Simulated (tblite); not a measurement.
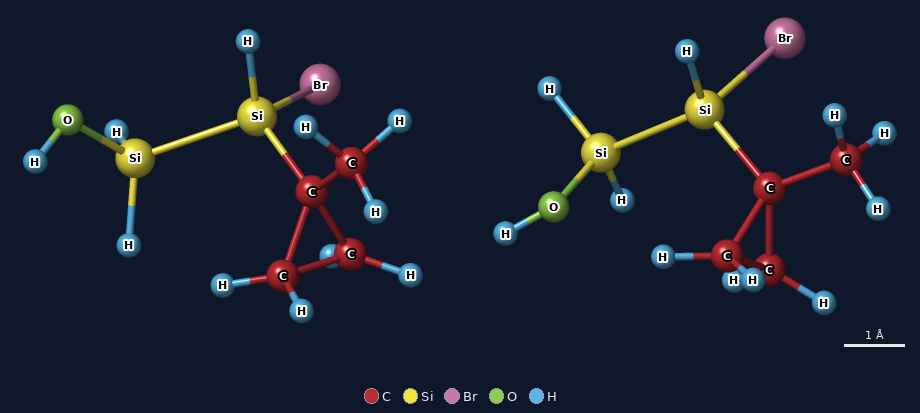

Two geometries of C₄H₁₁BrOSi₂, drawn at one scale. One is the start of a relaxation, the other its converged end. Style: ball-and-stick. Shown at a tilt.

These are results of GFN2-xTB geometry optimisation, gas phase in tblite, not measurements. 

Question: Which one is relaxed?

Answer: The right one is the relaxed one. An H atom moves most after the best rigid fit: 1.92 Å. Largest moves by element: H 1.92 Å, O 1.61 Å, Br 1.20 Å, C 0.87 Å, Si 0.50 Å. Among the contacts that change: O–Si 1.709 → 1.628 Å, Si–Si 2.229 → 2.298 Å, C–Si 1.835 → 1.891 Å, C–H 1.128 → 1.081 Å. Bond angles that change, for instance: Si–O–H 111.5° → 122.2°, Si–Si–H 107.0° → 117.7°, Si–Si–O 110.5° → 99.9°. Among other motions, torsion angles change about C–Si by about 55°, O–Si by about 55°, Si–Si by about 45°. After 172 geometry steps the energy has fallen by 80.9 kJ/mol.

The GFN2-xTB geometry optimisation behind this (19 atoms in its input) took 3.2 s (wall time) on one thread of Arm Neoverse N1, with a peak memory of 0.18 GiB. The host was shared, so the time is rough.
